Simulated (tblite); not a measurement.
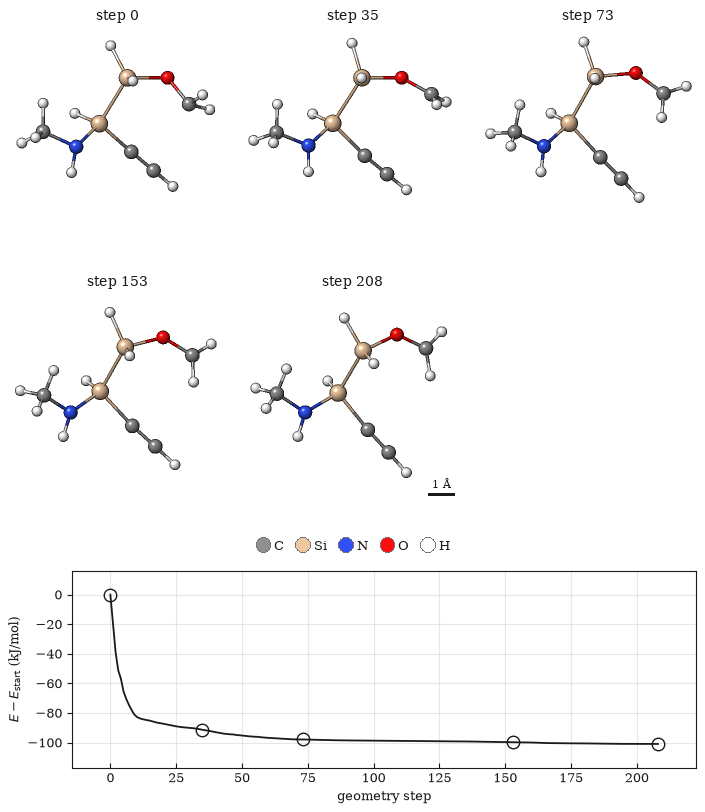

Frames of a relaxation of C₄H₁₀NOSi₂ (multiplicity 2), marked on the history of the run. A ball-and-stick model, seen at a tilt.

Computed with GFN2-xTB geometry optimisation, gas phase (tblite 0.8.0). 

What happens along the run?

Answer. An H atom moves most after the best rigid fit: 1.76 Å. Largest moves by element: H 1.76 Å, C 1.03 Å, O 0.61 Å, Si 0.50 Å, N 0.48 Å. Some distances before and after: O–Si 1.738 → 1.635 Å, C–O 1.417 → 1.332 Å, Si–Si 2.238 → 2.313 Å, N–Si 1.775 → 1.725 Å. Bond angles that change, for instance: Si–O–C 110.1° → 133.7°, H–C–H 105.6° → 122.1°, Si–N–C 113.5° → 123.9°. Among other motions, groups turn about Si–Si by about 40°. Over 208 geometry steps the energy falls by 100.9 kJ/mol. From step 0 to 35: a C atom moves most (0.48 Å), energy −91.4 kJ/mol. From step 35 to 73: an H atom moves most (0.78 Å), energy −6.56 kJ/mol. From step 73 to 153: an H atom moves most (0.56 Å), energy −1.82 kJ/mol. From step 153 to 208: H atoms move most (0.53 Å), energy −1.20 kJ/mol.

The GFN2-xTB geometry optimisation behind this (18 atoms in its input) took 1.9 s of wall time on one thread of Arm Neoverse V1, with a peak memory of 0.18 GiB. The host was shared with other jobs, which can slow a run.
